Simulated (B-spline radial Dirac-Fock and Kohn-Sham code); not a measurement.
Moscovium (Z = 115). The calculation used a Dirac–Hartree–Slater potential of the neutral atom, no hole, surface-current nucleus (a B-spline radial code).

What should this plot look like? Internal conversion coefficients by shell for electric multipoles at a transition energy of 100 keV (K and L shells).

The shells shown sum to 0.167 (E1), 75.9 (E2), 1290 (E3), 12000 (E4), 87900 (E5). The largest bar is L2 for E1, L2 for E2, L2 for E3, L2 for E4, L2 for E5. The K shell is closed at this energy.

Here it is:

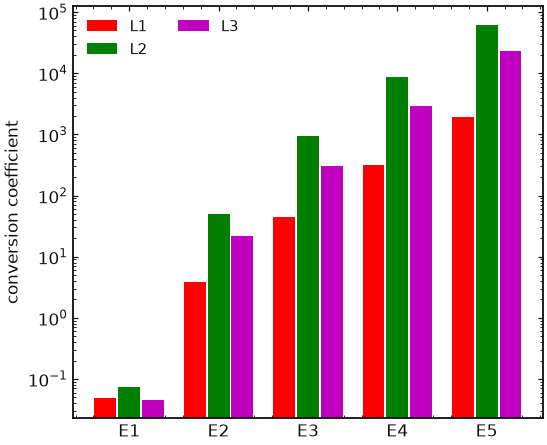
